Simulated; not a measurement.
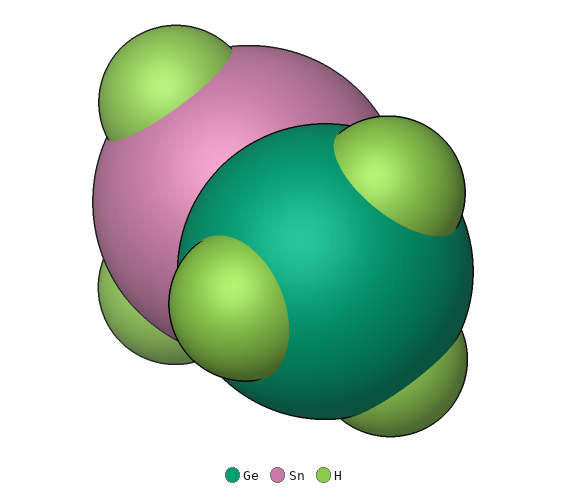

State: neutral, doublet. The computed structure is the end point of a PBE-D4/def2-SVP optimisation. No frequency run is at hand to confirm it as a minimum.

Draw it as a skeletal formula.

SMILES: [GeH3][SnH2]

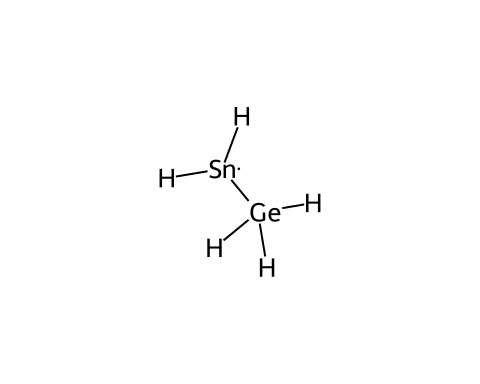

Run time: the calculation behind this (7 atoms in its input) needed 8 s of wall time on 2 threads of AMD EPYC 7R13. The host was shared, and the program was a development build.
